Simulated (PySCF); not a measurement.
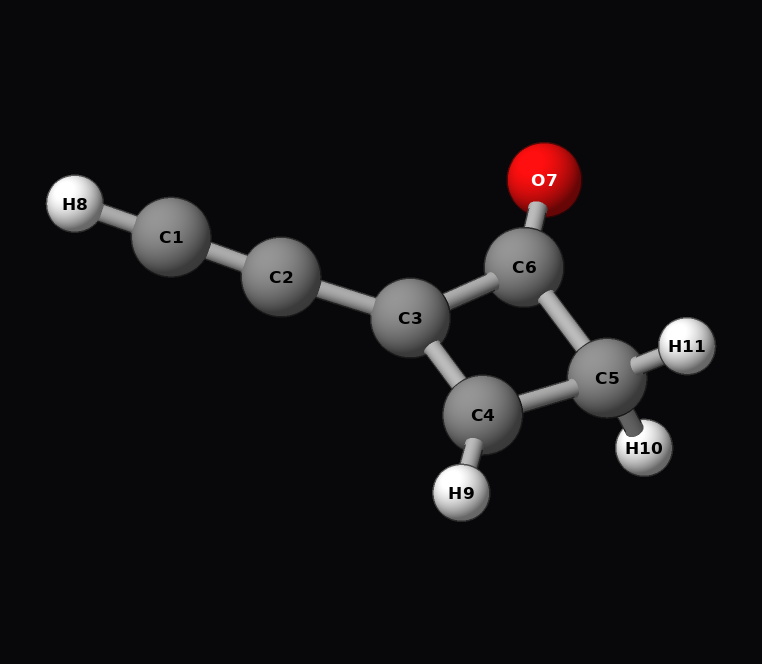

The questions are on Hirshfeld charges. Computed geometry: GFN2-xTB optimisation. No frequency run is at hand to confirm it as a minimum. Level of theory: PBE0/pcSseg-1, gas phase (PySCF 2.14.0).

Which atom carries the highest charge (most positive or least negative)?

C6 (0.16 e).

And the lowest?

O7 (−0.23 e).

Give the Hirshfeld charges atom by atom.

```
atom  value (e)
  C1      −0.08
  C2      −0.05
  C3      −0.01
  C4       0.01
  C5      −0.08
  C6       0.16
  O7      −0.23
  H8       0.10
  H9       0.07
 H10       0.05
 H11       0.05
```

Cost: the PBE0/pcSseg-1 NMR shielding run behind this (11 atoms in its input) took 12 s of wall time on one thread of Intel Xeon Platinum 8488C, with a peak memory of 0.66 GiB. The host was shared with other jobs, which can slow a run.
